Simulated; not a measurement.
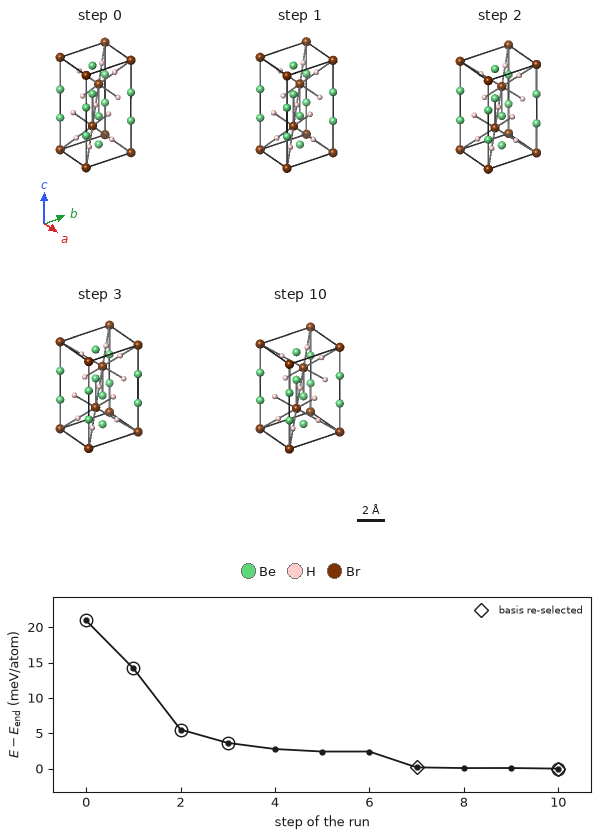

Frames of a relaxation of a crystal of Be2H3Br (a generated structure, set up in R-3m), marked on the history of the run. A ball-and-stick model of the conventional cell (3 times the calculation's cell), seen slightly off an axis. Lengths and directions refer to the drawn axes.

Method: DFT PBE, scalar-relativistic, plane waves, PAW.

The input:
```yaml
crystal:
  lattice:
    - [2.7266276841, 1.5742192274, 2.4374054586]
    - [-2.7266276841, 1.5742192274, 2.4374054586]
    - [0.0, -3.1484384547, 2.4374054586]
  atoms:
    - { symbol: Be, position: [0.3477532748, 0.3477532748, 0.3477532748] }
    - { symbol: Be, position: [0.6522467252, 0.6522467252, 0.6522467252] }
    - { symbol: H, position: [0.5, 0.0, 0.0] }
    - { symbol: H, position: [0.0, 0.5, 0.0] }
    - { symbol: H, position: [0.0, 0.0, 0.5] }
    - { symbol: Br, position: [0.0, 0.0, 0.0] }
basis:
  ecutwfc: 420
kpoints:
  mp_grid: { grid: [12, 12, 12] }
hamiltonian:
  xc: pbe
scf:
  occupations: { method: gaussian, width: 0.1 }
output:
  forces: true
  stress: true
  eigenvalues: true
  write_density: true
  write_potential: true
  elf: true
  volumetric_format: npy
relax:
  adjacent_minimum: "off"
  f_tol: 0.01
  max_steps: 80
  cell: { stress_tol: 0.05 }
```

Launched with:
```bash
dft run input.yaml --threads 1 --pin off --max-ram 2048MiB --backend cpu --events-out ev --progress --plain --runs-dir out
```

Question: Describe the path.

Answer: Over 8 accepted moves (10 points after the start) the energy falls by 20.9 meV per atom. Largest force component: 0.18 eV/Å at the start, 0.001 eV/Å at the end. The pressure goes from 1.94 to 0.01 GPa. At 2 points the geometry stayed and the basis and grid were re-selected for the new cell (energy shift of 2.2 meV per atom at most each time). The largest moves relative to the cell, 0.072 Å, are those of Be1 and Be2. Be2 goes along +c. H and Br stay in place. The drawn cell changes as follows: a = b 5.453 → 6.135 Å (+12.5 %), c 7.312 → 6.704 Å (−8.3 %); the volume changes by +16.0 %. Near-neighbour distances that change, for instance: Be1–Br6 2.543 → 2.260 Å, H3–Br6 1.991 → 2.094 Å. The space group stays R-3m (No. 166). Energy changes below include the shifts from bases selected anew. From step 0 to 1: Be atoms move most (0.02 Å), volume +6.2 %, energy −6.8 meV per atom. From step 1 to 2: Be atoms move most (0.07 Å), volume +5.1 %, energy −8.7 meV per atom. From step 2 to 3: volume +2.0 %, energy −1.9 meV per atom. From step 3 to 10: Be atoms move most (0.02 Å), volume +2.0 %, energy −3.6 meV per atom.

Cost: the PBE cell relaxation behind this (6 atoms in its input) needed 1.9 min (wall time) on one thread of Arm Neoverse V2, with a peak memory of 0.49 GiB. The host was shared with other jobs. The program was a development build.
